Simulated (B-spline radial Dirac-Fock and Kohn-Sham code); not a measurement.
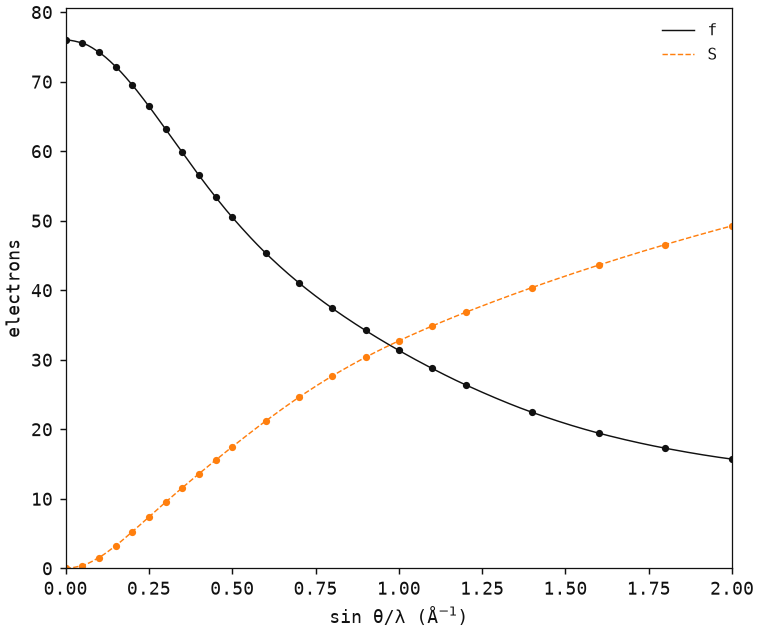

The X-ray form factor f and the incoherent scattering function S against sin θ/λ. The calculation used the spherical Dirac–Fock density (average of configuration), S by Waller and Hartree (a B-spline radial atomic code).

Q: The nuclear charge is 84. What is the species?

A: Po⁸⁺: f(0) = 76 electrons, so the charge is 84 − 76 = +8.

Q: Where has f fallen to half its forward value?

A: Near sin θ/λ = 0.78 Å⁻¹.

Q: What is f at sin θ/λ = 1.00 Å⁻¹?

A: 31.3 electrons.
